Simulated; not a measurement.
SiC

```
CELL_PARAMETERS angstrom
3.08034 0.00000 0.00000
-1.54017 2.66766 0.00000
0.00000 0.00000 7.54527
ATOMIC_POSITIONS crystal
Si 0.00000 0.00000 0.00000
C 0.00000 0.00000 0.25000
Si 0.33333 0.66667 0.33333
C 0.33333 0.66667 0.58333
Si 0.66667 0.33333 0.66667
C 0.66667 0.33333 0.91667
```

Space group F-43m; a generated structure, not necessarily the stable one.

All numbers below come from an electronic-structure code, DFT r2SCAN, scalar-relativistic, plane waves, PAW.

The density is the valence pseudo-density of a PAW calculation; it isn't the true density close to the nuclei.

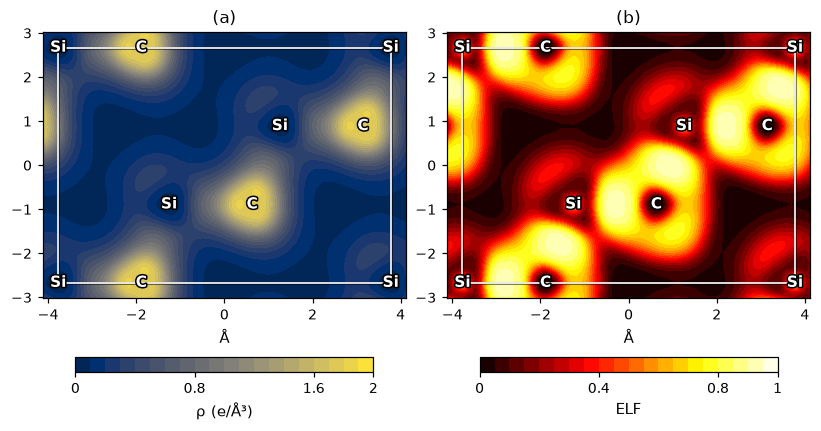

Figure 1. (a) valence charge density (pseudo); (b) ELF on the (110) plane of the calculation cell.

**Read the bonding off the picture.**

The plane passes through Si and C nuclei.
Si–C (1.89 Å): the density is about 0.9 e/Å³ at the midpoint; the ELF peaks at about 0.95 between the atoms, as expected for localised, covalent bonding.
Between the atoms the lowest density in this plane is 0.05 e/Å³.

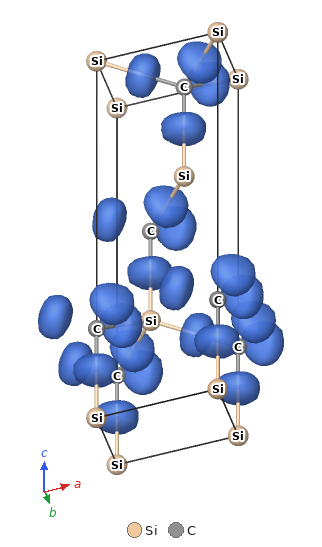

Figure 2. Isosurface of the electron localisation function at 0.85 (blue), seen at an oblique angle. Core shells and regions of very low density are left out. Sticks mark near contacts.

**Identify the bonds, lone pairs and shells in this picture.**

At this value the surface marks out twelve regions between bonded C–Si atoms (shared pairs), counted in one cell of 6 atoms. Any copies at cell faces, edges or corners count once.

**Does the calculation give a band gap?**

It is gapped, with a Kohn–Sham gap of 1.7 eV on the k-point mesh (the band edges may lie off the mesh, which would make the gap smaller).

Cost: the r2SCAN cell relaxation behind this (6 atoms in its input) took 28 s of wall time on 4 threads of Intel Xeon Platinum 8375C (Ice Lake), with a peak memory of 0.6 GiB. Launch command: `dft run input.yaml --threads 4 --pin off --max-ram 8192MiB --backend cpu --events-out ev --progress --plain --runs-dir out`. The host was shared, so the time is rough. The program was a development build.
